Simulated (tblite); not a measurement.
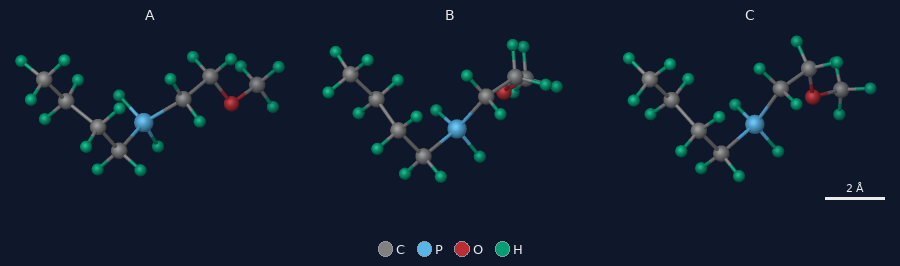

3 geometries from one relaxation of C₇H₁₈OP (charge +1), in shuffled order. Style: ball-and-stick. Shown at a tilt.

These are results of GFN2-xTB geometry optimisation, gas phase in tblite 0.8.0, not measurements. 

Put them in the order of the run, from the start to the converged end.

A, C, B. They are steps 0, 61, 173, at +12.3 kcal/mol, +2.11 kcal/mol relative to the last. The atom that moves furthest after the best rigid fit is an H atom (2.16 Å). Largest moves by element: H 2.16 Å, C 1.12 Å, O 1.02 Å, P 0.60 Å. Near-neighbour distances that change, for instance: O–P 3.171 → 2.348 Å, H–P 1.412 → 1.366 Å, C–H 1.109 → 1.092 Å, C–C 1.515 → 1.531 Å. Among the angles between lasting bonds that change: C–P–H 111.8° → 105.0°, P–C–C 111.9° → 105.3°, C–P–C 102.9° → 109.0°. Among other motions, groups turn about C–C by about 70°. After 173 geometry steps the energy has fallen by 12.3 kcal/mol.
